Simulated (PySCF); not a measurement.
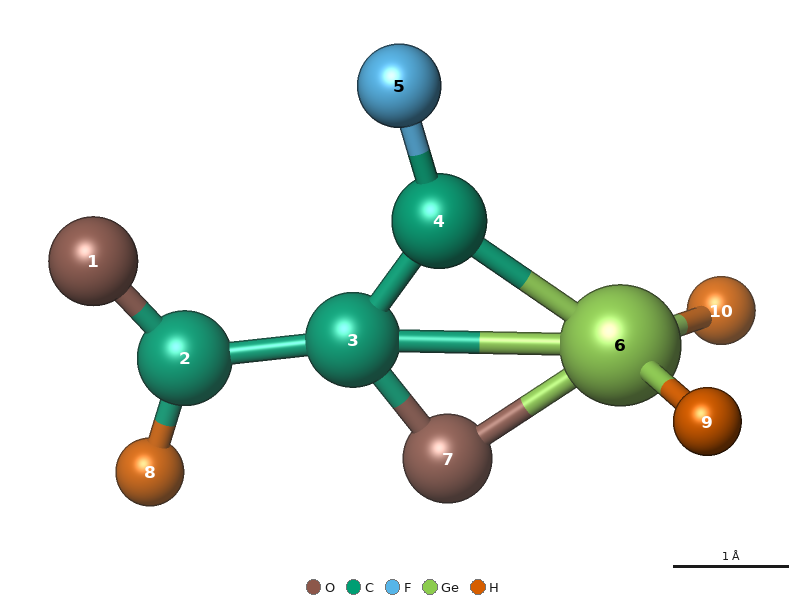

Atoms carry their numbers in the input. Computed geometry: PBE0-D3(BJ)/def2-SVP optimisation. No frequency run is at hand to confirm it as a minimum.

What are the angles O1–C2–C3, C2–C3–C4, C2–C3–Ge6, C3–C2–H8, C3–Ge6–C4, C3–Ge6–H9, C3–O7–Ge6, C4–C3–Ge6, C4–C3–O7, C4–Ge6–H9, F5–C4–Ge6, O7–Ge6–H9?

```tsv
angle	degrees
O1–C2–C3	123.8
C2–C3–C4	131.3
C2–C3–Ge6	172.2
C3–C2–H8	113.4
C3–Ge6–C4	35.6
C3–Ge6–H9	122.3
C3–O7–Ge6	90.9
C4–C3–Ge6	56.5
C4–C3–O7	109.4
C4–Ge6–H9	120.1
F5–C4–Ge6	141.2
O7–Ge6–H9	111.4
```

The PBE0-D3(BJ)/def2-SVP geometry optimisation behind this (10 atoms in its input) took 81 s of wall time on one thread of Arm Neoverse V1, with a peak memory of 0.55 GiB. The host was shared, so the time is rough.
